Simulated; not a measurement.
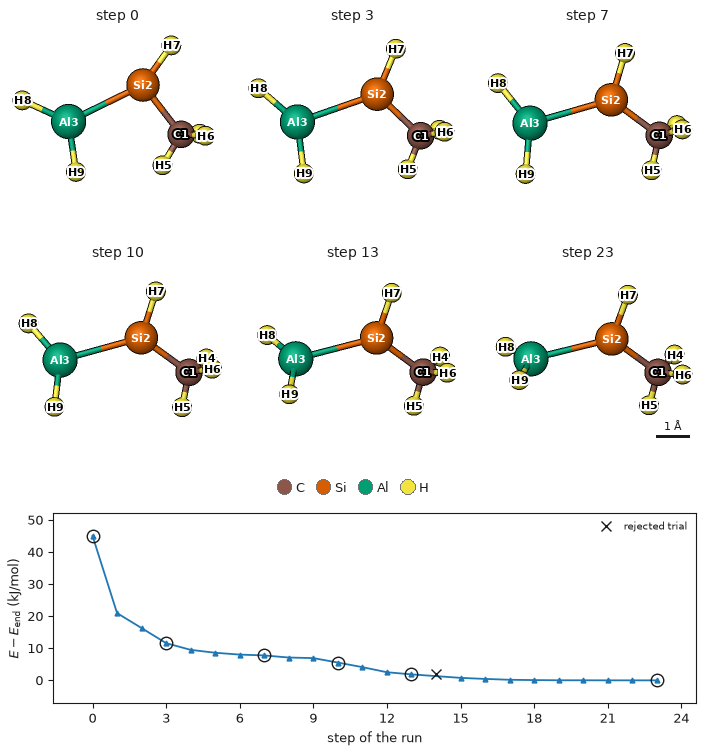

Frames of a relaxation of CH$_{6}$AlSi (charge +1), marked on the history of the run. A ball-and-stick model, seen face on.

Level of theory: RKS PBE0-D4/def2-TZVP. Settings: force threshold 0.005 eV/Å; at most 200 steps.

Describe the path.

After 22 accepted moves (23 points after the start) the energy has fallen by 45.0 kJ/mol. Largest force component: 1.5 eV/Å at the start, 0.0037 eV/Å at the end. The line search rejected the trial step at point 14 of the run, counted from 0. The atom that moves furthest after the best rigid fit is H9 (1.98 Å). Largest moves by element: H 1.98 Å, Si 0.54 Å, C 0.34 Å, Al 0.30 Å. Near-neighbour distances that change, for instance: C1–Si2 1.899 → 1.831 Å, Al3–H8 1.545 → 1.568 Å, Al3–H9 1.546 → 1.567 Å, Si2–Al3 2.518 → 2.534 Å. Among the angles between lasting bonds that change: Al3–Si2–H7 151.6° → 121.1°, C1–Si2–Al3 101.8° → 129.0°, Si2–Al3–H8 129.4° → 111.6°. Among other motions, groups turn about Si2–Al3 by about 85°. Cost: 62 s on 2 threads of Arm Neoverse V1, with other jobs on the host. From step 0 to 3: H8 moves most (0.37 Å), energy −33.4 kJ/mol. From step 3 to 7: H9 moves most (0.46 Å), energy −3.82 kJ/mol. From step 7 to 10: H atoms move most (0.42 Å), energy −2.23 kJ/mol. From step 10 to 13: H8 moves most (0.59 Å), energy −3.68 kJ/mol. From step 13 to 23: H9 moves most (0.41 Å), energy −1.86 kJ/mol.
